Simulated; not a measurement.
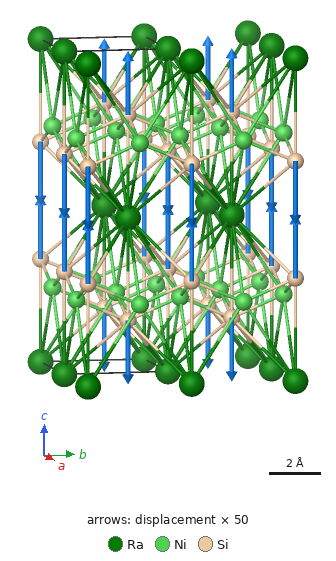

This is a relaxation of a crystal of RaSi$_{2}$Ni$_{2}$ (built on the ThCr2Si2 type) (coarse preliminary run). The starting structure is drawn; blue arrows show the displacements (the part carried along by the change of the cell is left out), 50 times their true length.

The picture is a ball-and-stick view of the conventional cell (2 times the calculation's cell), repeated 2 × 2 × 1 with one cell outlined, seen slightly off an axis. Lengths and directions refer to the drawn axes.

Case: volume 23.202 Å^3/atom.

Method: DFT PBE, scalar-relativistic, plane waves, PAW.

Input file:
```yaml
crystal:
  lattice:
    - [-2.1169567903, 2.1169567903, 6.4714954534]
    - [2.1169567903, -2.1169567903, 6.4714954534]
    - [2.1169567903, 2.1169567903, -6.4714954534]
  atoms:
    - { symbol: Ra, position: [0.0, 0.0, 0.0] }
    - { symbol: Ni, position: [0.75, 0.25, 0.5], spin: 0.05 }
    - { symbol: Ni, position: [0.25, 0.75, 0.5], spin: 0.05 }
    - { symbol: Si, position: [0.3185860196, 0.3185860196, 0.0] }
    - { symbol: Si, position: [0.6814139804, 0.6814139804, 0.0] }
basis:
  ecutwfc: 600
  ecutrho_ratio: 5
kpoints:
  mp_grid: { grid: [6, 6, 6] }
hamiltonian:
  xc: pbe
scf:
  occupations: { method: gaussian, width: 0.05 }
output:
  forces: true
  stress: true
  eigenvalues: true
  populations: true
magnetization:
  spin_polarized: true
relax:
  f_tol: 0.04
  max_steps: 40
  cell: { stress_tol: 0.4, fix: [volume] }
```

Run as
```bash
dft run input.yaml --threads 8 --pin off --max-ram 12288MiB --backend cpu --events-out ev --progress --plain --runs-dir out
```

> Atoms of which element are displaced furthest, and by how much?

Silicon: up to 0.051 Å, against 0.000 Å for radium.

> What happened in the run?

Over 2 accepted moves (3 points after the start) the energy falls by 21.3 meV per cell of the calculation. Largest force component: 0.37 eV/Å at the start, 0.0086 eV/Å at the end. Pressure: −4.28 GPa at the start and −5.38 GPa at the end. The SCF was repeated once at an unchanged geometry on a basis and grid sized afresh for the cell, which shifted the energy by less than 0.05 meV per cell of the calculation at most. The largest moves relative to the cell, 0.051 Å, are those of Si4 and Si5. Si5 goes along −c. Ra and Ni stay in place. The drawn cell changes at constant volume: a = b 4.234 → 4.246 Å (+0.3 %), c 12.943 → 12.867 Å (−0.6 %). Among the contacts that change: Ra1–Si4 3.805 → 3.772 Å, Ra1–Si4 (another image) 4.123 → 4.151 Å, Ni2–Si4 2.296 → 2.319 Å, Ra1–Ni2 3.867 → 3.854 Å. The space group stays I4/mmm (No. 139). The program noted that the starting moments weren't kept. Cost: 22 s on 8 threads of Arm Neoverse V2, with other jobs on the host, peak memory 1.1 GiB.
